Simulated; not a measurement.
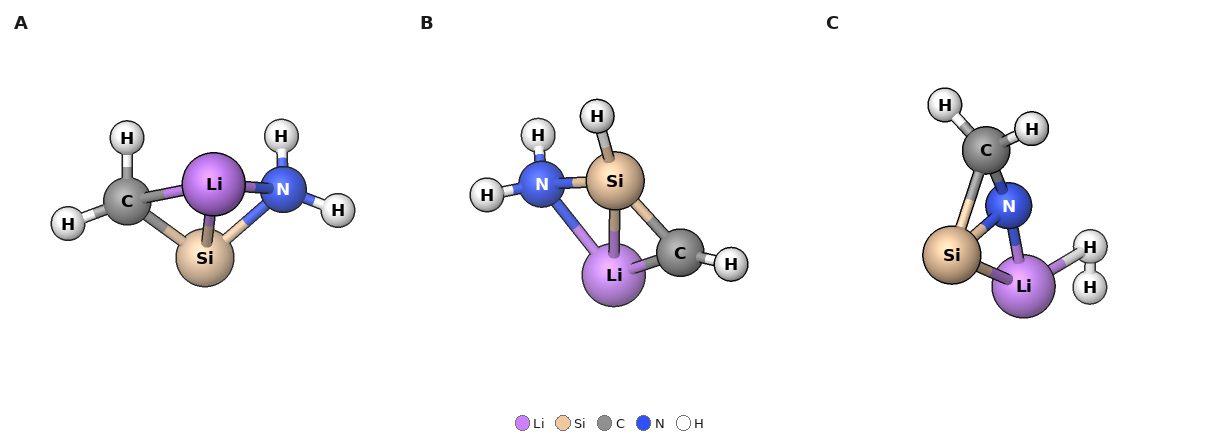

3 stationary structures of one formula. Geometries: PBE0-D4/def2-TZVP. Electronic energies: RHF-CCSD(T) (frozen core)/def2-TZVPP, without zero-point energy. No frequency run is at hand to confirm each as a minimum. Each is one conformer, not always the lowest.

### Rank them by energy, lowest first.

A is lowest (C1); B lies 1.020 eV above it (Cs), C lies 1.900 eV above it (Cs).

Time and hardware: 3 timed runs behind this (CCSD(T)/def2-TZVPP; inputs of 8 atoms) took 25 to 30 s of wall time each, on 2 threads of Intel Xeon Platinum 8488C. The hosts were shared, and the program was a development build.
